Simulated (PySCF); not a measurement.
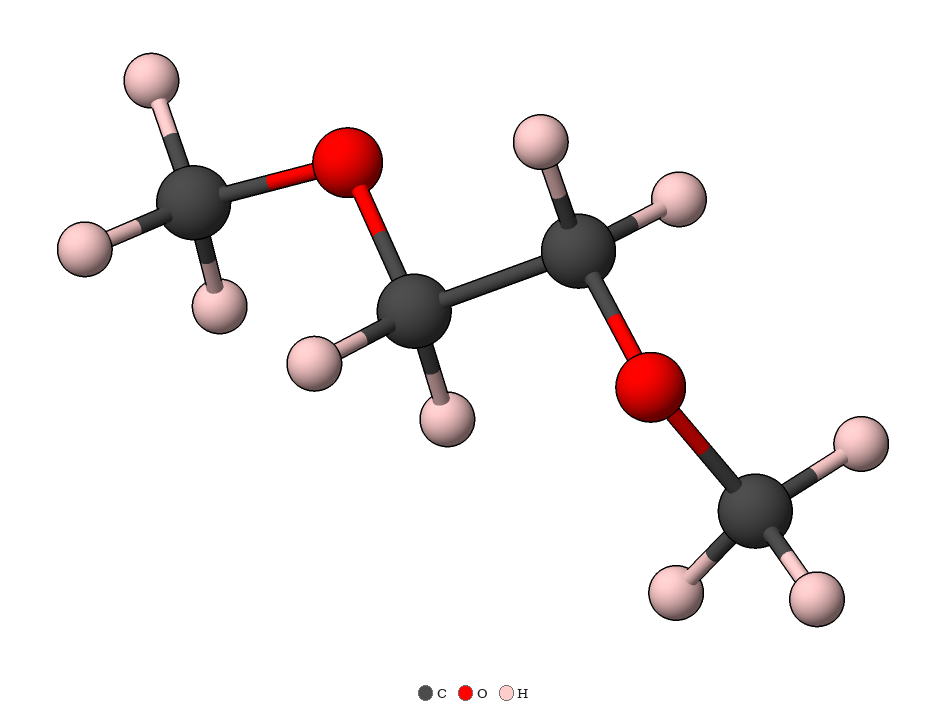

Simulated data, not a measurement (program: PySCF).

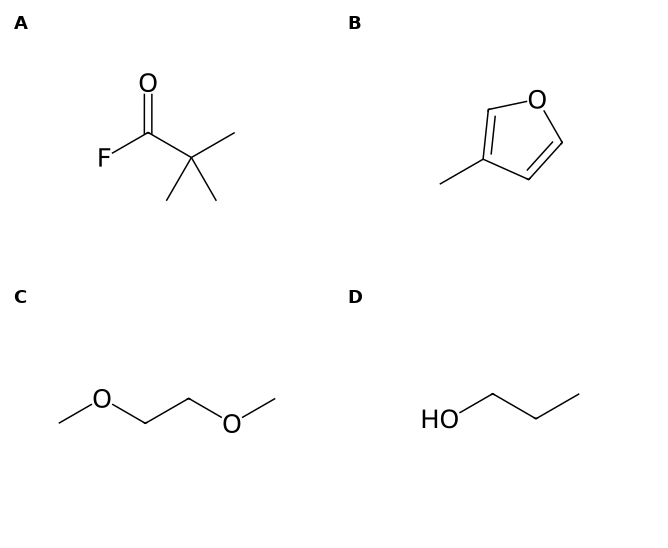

The first picture shows one of the molecules drawn in the second. Which?

C, `COCCOC`.

Timing: 4 timed runs behind this (inputs of 12 to 16 atoms) took 14 s to 3.8 min of wall time each, on one thread of AMD EPYC 9R45 or Intel Xeon 6975P-C. The hosts were shared with other jobs, which can slow a run.
